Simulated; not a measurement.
# S on Ag(111): change of the work function, part 2 of 4

How does S on the fcc site change the work function of Ag(111) as the layer fills?

Plane-wave DFT, PBE, built-in PAW.

So far, work function, upper face (eV): step 2 (the clean slab) 4.47.

## (3) Adsorbate added, k-mesh 4×4×1, coverage 0.111 ML

System of this step: Ag36S (S/Ag(111)). The cell holds 37 atoms: 36 Ag and 1 S. Cell: a = 8.676 Å, b = 8.676 Å, c = 27.121 Å, α = 90.0°, β = 90.0°, γ = 60.0°. Vacuum lies along c.

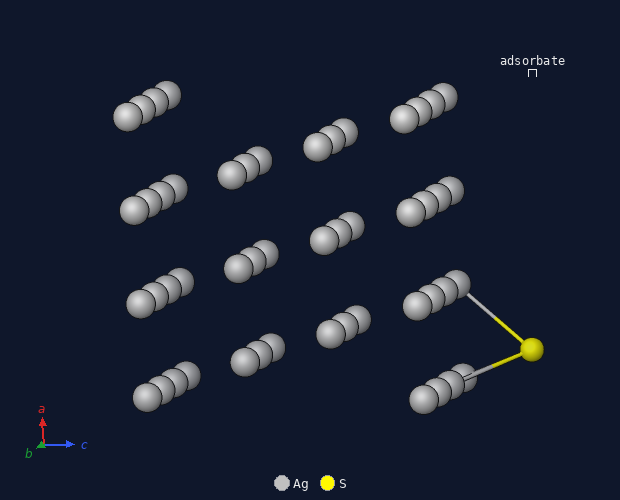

The cell of this step (silver light grey, sulfur yellow). Bonds to atoms that aren't drawn are left out. Some periodic images of atoms are drawn too.

The clean slab as it ended is repeated in the plane and the adsorbate is set on one face; the cell's size fixes the coverage, and the k-mesh shrinks with it to keep the sampling density about even. Adsorbate and upper layers relax, since the dipole depends on the height.

File input.yaml:

```yaml
crystal:
  lattice:
    - [8.6762002052, 1.0e-10, 0.0]
    - [4.3381001025, 7.5138097861, 0.0]
    - [0.0, 0.0, 27.1214984683]
  atoms:
    - { symbol: Ag, position: [0.0, 0.0, 0.3318400718] }
    - { symbol: Ag, position: [0.1111111111, 0.1111111111, 0.4189061535] }
    - { symbol: Ag, position: [0.2222222222, 0.2222222222, 0.506979474] }
    - { symbol: Ag, position: [0.0, 0.0, 0.5958830511] }
    - { symbol: Ag, position: [0.0, 0.3333333333, 0.3318400718] }
    - { symbol: Ag, position: [0.1111111111, 0.4444444444, 0.4189061535] }
    - { symbol: Ag, position: [0.2222222222, 0.5555555556, 0.506979474] }
    - { symbol: Ag, position: [0.0, 0.3333333333, 0.5958830511] }
    - { symbol: Ag, position: [0.0, 0.6666666667, 0.3318400718] }
    - { symbol: Ag, position: [0.1111111111, 0.7777777778, 0.4189061535] }
    - { symbol: Ag, position: [0.2222222222, 0.8888888889, 0.506979474] }
    - { symbol: Ag, position: [0.0, 0.6666666667, 0.5958830511] }
    - { symbol: Ag, position: [0.3333333333, 0.0, 0.3318400718] }
    - { symbol: Ag, position: [0.4444444444, 0.1111111111, 0.4189061535] }
    - { symbol: Ag, position: [0.5555555556, 0.2222222222, 0.506979474] }
    - { symbol: Ag, position: [0.3333333333, 0.0, 0.5958830511] }
    - { symbol: Ag, position: [0.3333333333, 0.3333333333, 0.3318400718] }
    - { symbol: Ag, position: [0.4444444444, 0.4444444444, 0.4189061535] }
    - { symbol: Ag, position: [0.5555555556, 0.5555555556, 0.506979474] }
    - { symbol: Ag, position: [0.3333333333, 0.3333333333, 0.5958830511] }
    - { symbol: Ag, position: [0.3333333333, 0.6666666667, 0.3318400718] }
    - { symbol: Ag, position: [0.4444444444, 0.7777777778, 0.4189061535] }
    - { symbol: Ag, position: [0.5555555556, 0.8888888889, 0.506979474] }
    - { symbol: Ag, position: [0.3333333333, 0.6666666667, 0.5958830511] }
    - { symbol: Ag, position: [0.6666666667, 0.0, 0.3318400718] }
    - { symbol: Ag, position: [0.7777777778, 0.1111111111, 0.4189061535] }
    - { symbol: Ag, position: [0.8888888889, 0.2222222222, 0.506979474] }
    - { symbol: Ag, position: [0.6666666667, 0.0, 0.5958830511] }
    - { symbol: Ag, position: [0.6666666667, 0.3333333333, 0.3318400718] }
    - { symbol: Ag, position: [0.7777777778, 0.4444444444, 0.4189061535] }
    - { symbol: Ag, position: [0.8888888889, 0.5555555556, 0.506979474] }
    - { symbol: Ag, position: [0.6666666667, 0.3333333333, 0.5958830511] }
    - { symbol: Ag, position: [0.6666666667, 0.6666666667, 0.3318400718] }
    - { symbol: Ag, position: [0.7777777778, 0.7777777778, 0.4189061535] }
    - { symbol: Ag, position: [0.8888888889, 0.8888888889, 0.506979474] }
    - { symbol: Ag, position: [0.6666666667, 0.6666666667, 0.5958830511] }
    - { symbol: S, position: [0.1111111111, 0.1111111111, 0.6681599282] }
kpoints:
  mp_grid: { grid: [4, 4, 1] }
hamiltonian:
  xc: pbe
scf:
  occupations: { method: fermi_dirac, width: 0.1 }
  convergence: { dr2_threshold: 1.0e-08 }
efield:
  axis: 3
  dipole_correction: true
  ramp_position: 0.97
  ramp_width: 0.06
relax:
  f_tol: 0.02
  max_steps: 60
  constraints:
    - { sites: [0, 1, 4, 5, 8, 9, 12, 13, 16, 17, 20, 21, 24, 25, 28, 29, 32, 33] }
output:
  write_potential: true
  write_density: true
  volumetric_format: npy
```

Command:

```bash
$ dft run input.yaml --threads 4 --pin off --max-ram 16384MiB --backend cpu --events-out ev --progress --plain --runs-dir out
```

Numbers of over 12 decimals in the logs are rounded to 6 here.

Log:

```text
[...]
Crystal: 37 atoms, lattice volume = 1768.086 Å³
Basis set: ecut = 420 eV, 34645 PW (Γ), exchange–correlation on 120×120×384 points (8 copies of the dense FFT grid, shifted against one another)
Bands: 414, of which v1, the nominal top of the filled ones, is band 345 counted from 1 (344 counted from 0)
Symmetry: 6 space group operations
[...]
k-points: 4 of 16 (time reversal used)
[...]
SCF iter   1: F=—  HF=-274156.192247 eV  |F-HF|=—  |Δ(HF+E_count)|=         —  Δρ=1.37e-3  dr2=1.23e-1  ethr=1.77e-3  p=-0.246 e·Å  D=-2.52e-2 V/Å  ΔV_dip=0.68 eV  dr2_dipole=8.64e-4  V_vac-E_F(+/−)=5.08/4.39 eV  ⟨swp⟩=6.2  Hψ=6409  notcnv=0  defer=176
[...]
SCF iter   9: F=-274156.232910 eV  HF=-274156.232910 eV  |F-HF|=2.58e-8  |Δ(HF+E_count)|=   7.24e-8  Δρ=4.76e-7  dr2=4.30e-9  ethr=1.45e-12  p=-0.271 e·Å  D=-2.77e-2 V/Å  ΔV_dip=0.75 eV  dr2_dipole=4.73e-10  V_vac-E_F(+/−)=5.21/4.46 eV  ⟨swp⟩=9.0  Hψ=9779  notcnv=0
SCF 1 converged in 9 iterations: F = -274156.232910 eV  dr2 = 4.30e-9
[...]
relax step   1: F+E_penalty+E_count = -274156.23290961 eV  Δ(F+E_penalty+E_count) = +0.000e0 eV  max|allowed force component| = 1.163e0 eV/Å  Δτ_max = 0.0000 Å  (9 SCF iters, accepted)
[...]
SCF iter   9: F=-274156.396087 eV  HF=-274156.396087 eV  |F-HF|=7.86e-9  |Δ(HF+E_count)|=   3.38e-8  Δρ=2.55e-7  dr2=1.52e-9  ethr=1.45e-12  p=-0.225 e·Å  D=-2.30e-2 V/Å  ΔV_dip=0.62 eV  dr2_dipole=1.53e-11  V_vac-E_F(+/−)=5.09/4.46 eV  ⟨swp⟩=8.0  Hψ=9586  notcnv=0
SCF 2 converged in 9 iterations: F = -274156.396087 eV  dr2 = 1.52e-9
[...]
relax step   2: F+E_penalty+E_count = -274156.39608711 eV  Δ(F+E_penalty+E_count) = -1.632e-1 eV  max|allowed force component| = 3.189e-1 eV/Å  Δτ_max = 0.1722 Å  (9 SCF iters, accepted)
SCF iter   1: F=—  HF=-274156.406511 eV  |F-HF|=—  |Δ(HF+E_count)|=         —  Δρ=4.51e-4  dr2=9.86e-3  ethr=7.21e-6  p=-0.225 e·Å  D=-2.30e-2 V/Å  ΔV_dip=0.62 eV  dr2_dipole=2.95e-3  V_vac-E_F(+/−)=5.08/4.46 eV  ⟨swp⟩=6.0  Hψ=4516  notcnv=0  defer=113
[...]
SCF iter   7: F=-274156.407175 eV  HF=-274156.407175 eV  |F-HF|=5.22e-8  |Δ(HF+E_count)|=   1.57e-7  Δρ=7.73e-7  dr2=9.42e-9  ethr=1.45e-12  p=-0.213 e·Å  D=-2.18e-2 V/Å  ΔV_dip=0.59 eV  dr2_dipole=4.65e-10  V_vac-E_F(+/−)=5.05/4.46 eV  ⟨swp⟩=7.0  Hψ=11064  notcnv=0
SCF 3 converged in 7 iterations: F = -274156.407175 eV  dr2 = 9.42e-9
relax step   3: F+E_penalty+E_count = -274156.40717482 eV  Δ(F+E_penalty+E_count) = -1.109e-2 eV  max|allowed force component| = 1.096e-1 eV/Å  Δτ_max = 0.0274 Å  (7 SCF iters, accepted)
SCF iter   1: F=—  HF=-274156.407150 eV  |F-HF|=—  |Δ(HF+E_count)|=         —  Δρ=2.49e-4  dr2=1.52e-3  ethr=3.35e-6  p=-0.213 e·Å  D=-2.18e-2 V/Å  ΔV_dip=0.59 eV  dr2_dipole=1.86e-4  V_vac-E_F(+/−)=5.05/4.46 eV  ⟨swp⟩=5.0  Hψ=3698  notcnv=0  defer=187
[...]
SCF iter   7: F=-274156.408484 eV  HF=-274156.408484 eV  |F-HF|=1.76e-8  |Δ(HF+E_count)|=   6.02e-8  Δρ=2.97e-7  dr2=1.98e-9  ethr=1.45e-12  p=-0.218 e·Å  D=-2.23e-2 V/Å  ΔV_dip=0.60 eV  dr2_dipole=1.96e-11  V_vac-E_F(+/−)=5.07/4.46 eV  ⟨swp⟩=8.0  Hψ=9633  notcnv=0
SCF 4 converged in 7 iterations: F = -274156.408484 eV  dr2 = 1.98e-9
[...]
relax step   4: F+E_penalty+E_count = -274156.40848379 eV  Δ(F+E_penalty+E_count) = -1.309e-3 eV  max|allowed force component| = 7.369e-3 eV/Å  Δτ_max = 0.0171 Å  (7 SCF iters, accepted)
NSCF: frozen V_eff on 4 k-points
[...]
WARN: The output density's exchange-correlation potential varies sharply where the density is thin. Do not read a vacuum level from v_tot or v_xc, or from such a field of the output density. On a cell that repeats whose density bears no net charge and no dipole along the vacuum's axis use v_es (v_loc + v_h of the components); under efield.dipole_correction with no amplitude use v_es + v_field, which holds any externa [...]
SCF converged after 7 iterations
Free energy (F): -274156.408484 eV
[...]
Internal energy: -274156.036737 eV  (E = F + TS)
E sigma→0 (E₀):  -274156.222610 eV
Entropy (-TS):   -0.371747 eV (-10.047 meV/atom)
Fermi energy:    3.054073 eV
Dipole field:    D = -0.022266 V/Å  (p = -0.217560 e·Å, saw-weighted, corrected)
Work function:   Φ+ = 5.0665 eV   Φ− = 4.4626 eV
[...]
--- Forces (eV/Å), atoms counted from 1 ---
  atom   1  Ag     0.03171409     0.01831014    -0.14680246
  atom   2  Ag     0.00000000     0.00000000     0.14909228
  atom   3  Ag     0.00149929     0.00086562     0.00016662
  atom   4  Ag     0.00638152     0.00368437    -0.00120601
  atom   5  Ag     0.00000000    -0.03662027    -0.14680246
  atom   6  Ag     0.02414024     0.02530636     0.12750761
  atom   7  Ag     0.00142829    -0.00082462    -0.00069396
  atom   8  Ag     0.00000000    -0.00736874    -0.00120601
  atom   9  Ag     0.00147181    -0.00084975    -0.13737505
  atom  10  Ag    -0.00984583    -0.03355924     0.12750761
  atom  11  Ag     0.00000000    -0.00173123     0.00016662
  atom  12  Ag    -0.00057052     0.00032939     0.00064371
  atom  13  Ag    -0.03171409     0.01831014    -0.14680246
  atom  14  Ag     0.03398607     0.00825288     0.12750761
  atom  15  Ag    -0.00000000     0.00164925    -0.00069396
  atom  16  Ag    -0.00638152     0.00368437    -0.00120601
  atom  17  Ag    -0.00675603    -0.00390060    -0.14478083
  atom  18  Ag     0.00000000     0.00000000     0.14711996
  atom  19  Ag    -0.00142829    -0.00082462    -0.00069396
  atom  20  Ag    -0.00399098    -0.00230419    -0.00013492
  atom  21  Ag    -0.00000000     0.00780120    -0.14478083
  atom  22  Ag     0.00984583    -0.03355924     0.12750761
  atom  23  Ag     0.00014471    -0.00008355     0.00087435
  atom  24  Ag    -0.00000000     0.00460838    -0.00013492
  atom  25  Ag    -0.00000000     0.00169950    -0.13737505
  atom  26  Ag    -0.03398607     0.00825288     0.12750761
  atom  27  Ag    -0.00149929     0.00086562     0.00016662
  atom  28  Ag     0.00000000    -0.00065877     0.00064371
  atom  29  Ag     0.00675603    -0.00390060    -0.14478083
  atom  30  Ag    -0.02414024     0.02530636     0.12750761
  atom  31  Ag    -0.00000000     0.00016710     0.00087435
  atom  32  Ag     0.00399098    -0.00230419    -0.00013492
  atom  33  Ag    -0.00147181    -0.00084975    -0.13737505
  atom  34  Ag     0.00000000     0.00000000     0.23361394
  atom  35  Ag    -0.00014471    -0.00008355     0.00087435
  atom  36  Ag     0.00057052     0.00032939     0.00064371
  atom  37  S     -0.00000000     0.00000000    -0.00694288
  max |Σ_I F_I| component: 3.34e-6 eV/Å
--- Band table (eV) ---
  k-point 0: bands = [... 341 lower, 1.7227, 1.9496, 2.2743, 2.6420, 2.6420, 2.6594, 3.1879, 3.1879, ... 65 higher]
  k-point 1: bands = [... 341 lower, 2.0623, 2.1667, 2.4190, 2.6176, 2.7099, 3.1373, 3.6599, 3.6607, ... 65 higher]
  k-point 2: bands = [... 341 lower, 2.8228, 2.8682, 2.8703, 3.1175, 3.2239, 3.3088, 3.5196, 3.6332, ... 65 higher]
  k-point 3: bands = [... 341 lower, 2.8040, 2.9360, 3.0077, 3.0892, 3.4641, 3.5147, 3.5368, 3.6628, ... 65 higher]
--- Relaxed structure (4 steps of the walk, 4 accepted, 0 SCFs on fresh bases) ---
  F+E_penalty+E_count = -274156.40848379 eV   max|allowed force component| = 7.369e-3 eV/Å
  atoms:
[...]
- { symbol: Ag, position: [0.111111, 0.111111, 0.418906] }
    - { symbol: Ag, position: [0.221737, 0.221737, 0.507643] }
    - { symbol: Ag, position: [-0.00519042, -0.00519042, 0.598158] }
    - { symbol: Ag, position: [1.1111084274872951e-11, 0.333333, 0.3318400718] }
    - { symbol: Ag, position: [0.111111, 0.444444, 0.418906] }
    - { symbol: Ag, position: [0.221549, 0.555892, 0.506908] }
    - { symbol: Ag, position: [-0.00519042, 0.343714, 0.598158] }
    - { symbol: Ag, position: [-2.2222224060897133e-11, 0.666667, 0.3318400718] }
    - { symbol: Ag, position: [0.111111, 0.777778, 0.418906] }
    - { symbol: Ag, position: [0.221737, 0.889858, 0.507643] }
    - { symbol: Ag, position: [-0.00030935, 0.666821, 0.594577] }
    - { symbol: Ag, position: [0.333333, 1.1111113280699722e-11, 0.3318400718] }
    - { symbol: Ag, position: [0.444444, 0.111111, 0.418906] }
    - { symbol: Ag, position: [0.555892, 0.221549, 0.506908] }
    - { symbol: Ag, position: [0.343714, -0.00519042, 0.598158] }
    - { symbol: Ag, position: [0.333333, 0.333333, 0.3318400718] }
    - { symbol: Ag, position: [0.444444, 0.444444, 0.418906] }
    - { symbol: Ag, position: [0.555892, 0.555892, 0.506908] }
    - { symbol: Ag, position: [0.334503, 0.334503, 0.595329] }
    - { symbol: Ag, position: [0.333333, 0.666667, 0.3318400718] }
    - { symbol: Ag, position: [0.444444, 0.777778, 0.418906] }
    - { symbol: Ag, position: [0.552387, 0.890473, 0.507226] }
    - { symbol: Ag, position: [0.334503, 0.664328, 0.595329] }
    - { symbol: Ag, position: [0.666667, -2.2222204306928902e-11, 0.3318400718] }
    - { symbol: Ag, position: [0.777778, 0.111111, 0.418906] }
    - { symbol: Ag, position: [0.889858, 0.221737, 0.507643] }
    - { symbol: Ag, position: [0.666821, -0.00030935, 0.594577] }
    - { symbol: Ag, position: [0.666667, 0.333333, 0.3318400718] }
    - { symbol: Ag, position: [0.777778, 0.444444, 0.418906] }
    - { symbol: Ag, position: [0.890473, 0.552387, 0.507226] }
    - { symbol: Ag, position: [0.664328, 0.334503, 0.595329] }
    - { symbol: Ag, position: [0.666667, 0.666667, 0.3318400718] }
    - { symbol: Ag, position: [0.777778, 0.777778, 0.418906] }
    - { symbol: Ag, position: [0.890473, 0.890473, 0.507226] }
    - { symbol: Ag, position: [0.666821, 0.666821, 0.594577] }
    - { symbol: S, position: [0.111111, 0.111111, 0.661431] }
```

It took 11 min on 4 threads of Arm Neoverse V1, shared host; peak memory 12 GiB; 33 min of CPU time.

The steps of the relaxation:

| step | energy less that of the first step (eV) | largest force component (eV/Å) |
| --- | --- | --- |
| 1 | 0.0000 | 1.1628 |
| 2 | -0.1632 | 0.3189 |
| 3 | -0.1743 | 0.1096 |
| 4 | -0.1756 | 0.0074 |

The run keeps the 6 symmetry operations that it works with, so distortions that break them were not tested.

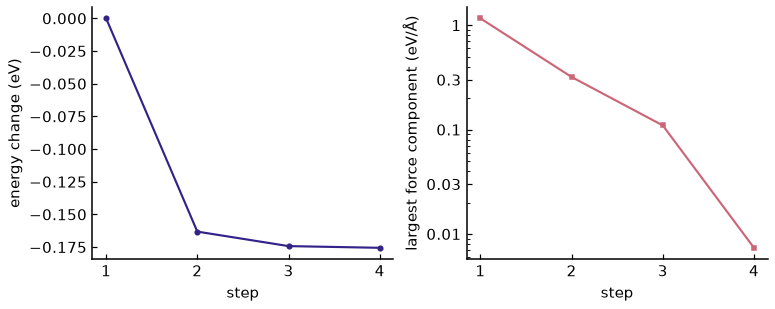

Energy and largest force along the relaxation.

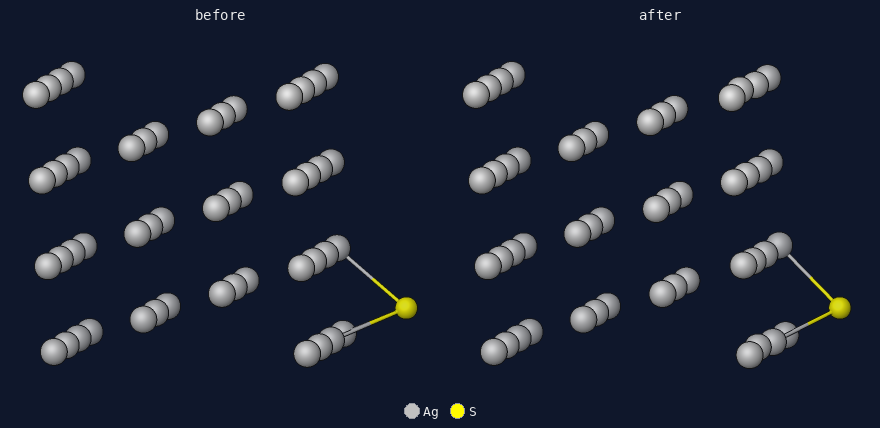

The structure before and after the relaxation, drawn at the same scale. Bonds to atoms that aren't drawn are left out.

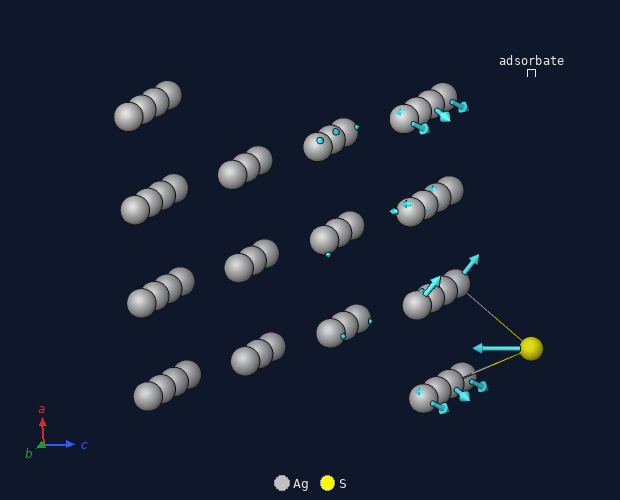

Displacements in the relaxation, exaggerated; the longest in the cell stands for 0.18 Å. Bonds to atoms that aren't drawn are left out. Some periodic images of atoms are drawn too.

The atoms that moved most (Å):

| atom | dx | dy | dz | length |
| --- | --- | --- | --- | --- |
| S37 | 0.000 | 0.000 | -0.182 | 0.182 |
| Ag8 | 0.000 | 0.078 | 0.062 | 0.099 |
| Ag4 | -0.068 | -0.039 | 0.062 | 0.099 |
| Ag16 | 0.068 | -0.039 | 0.062 | 0.099 |
| Ag12 | -0.002 | 0.001 | -0.035 | 0.036 |
| Ag36 | 0.002 | 0.001 | -0.035 | 0.036 |
| Ag28 | 0.000 | -0.002 | -0.035 | 0.036 |
| Ag23 | -0.021 | 0.012 | 0.007 | 0.025 |

Final coordinates:

```xyz
37
Lattice="8.6762 0.0000 0.0000 4.3381 7.5138 0.0000 0.0000 0.0000 27.1215" Properties=species:S:1:pos:R:3
Ag    0.0000    0.0000    9.0000
Ag    1.4460    0.8349   11.3614
Ag    2.8858    1.6661   13.7681
Ag   -0.0675   -0.0390   16.2229
Ag    1.4460    2.5046    9.0000
Ag    2.8921    3.3395   11.3614
Ag    4.3337    4.1769   13.7481
Ag    1.4460    2.5826   16.2229
Ag    2.8921    5.0092    9.0000
Ag    4.3381    5.8441   11.3614
Ag    5.7841    6.6862   13.7681
Ag    2.8901    5.0104   16.1258
Ag    2.8921    0.0000    9.0000
Ag    4.3381    0.8349   11.3614
Ag    5.7841    1.6647   13.7481
Ag    2.9596   -0.0390   16.2229
Ag    4.3381    2.5046    9.0000
Ag    5.7841    3.3395   11.3614
Ag    7.2345    4.1769   13.7481
Ag    4.3533    2.5134   16.1462
Ag    5.7841    5.0092    9.0000
Ag    7.2302    5.8441   11.3614
Ag    8.6556    6.6908   13.7567
Ag    5.7841    4.9916   16.1462
Ag    5.7841    0.0000    9.0000
Ag    7.2302    0.8349   11.3614
Ag    8.6825    1.6661   13.7681
Ag    5.7841   -0.0023   16.1258
Ag    7.2302    2.5046    9.0000
Ag    8.6762    3.3395   11.3614
Ag   10.1222    4.1505   13.7567
Ag    7.2150    2.5134   16.1462
Ag    8.6762    5.0092    9.0000
Ag   10.1222    5.8441   11.3614
Ag   11.5889    6.6908   13.7567
Ag    8.6782    5.0104   16.1258
S     1.4460    0.8349   17.9390
```

Numbers from this step:

```
energy at zero smearing        : -274156.2226 eV
work function, upper face      : 5.066 eV
work function, lower face      : 4.463 eV
dipole along the normal        : -0.2176 e·Å
step between the vacuum levels : 0.6039 eV
```

Running mean over 2.361 Å of the planar mean; the ramp of the sawtooth is left out. The electron's electrostatic potential energy less the Fermi level by z:

| z (Å) | electron's electrostatic potential energy less the Fermi level (eV) |
| --- | --- |
| 4 | 4.46 |
| 6 | 4.39 |
| 8 | -2.22 |
| 10 | -6.00 |
| 12 | -5.87 |
| 14 | -5.94 |
| 16 | -5.87 |
| 18 | 2.39 |
| 20 | 4.99 |
| 22 | 5.07 |
| 24 | 5.07 |

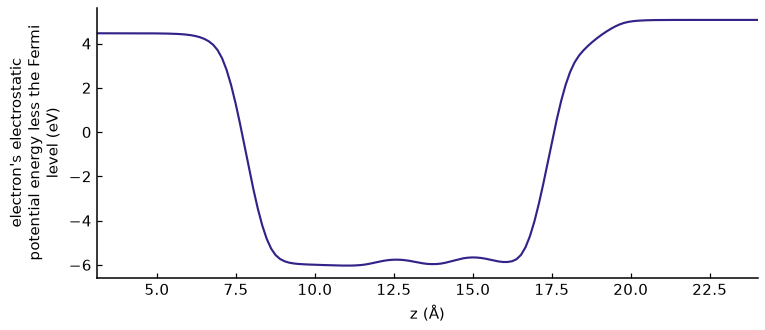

Electron's electrostatic potential energy less the Fermi level against z.

The relaxation took 4 steps and lowered the energy by 0.18 eV; the largest force on the free atoms ends at 0.0074 eV/Å.

The covered face has 5.07 eV, +0.60 eV against the clean one; the bare back face has moved by +0.01 eV, a measure of how thin the slab is.

(Continued in part 3 of 4.)

[Logs are printed without paths, hosts, clocks, repeated set-up lines and the standing remarks that a program may print on its own settings, such as how far it seeks lower states.]

[Hosts, paths, dates, database ids (printed as entryN), source tags and the programs' standing remarks are cut or masked in the printed files.]

[Maps of the electrostatic potential energy from the program leave out the sawtooth potential of an applied field or a dipole correction, so their vacuum need not be flat; planar profiles and work functions include it.]
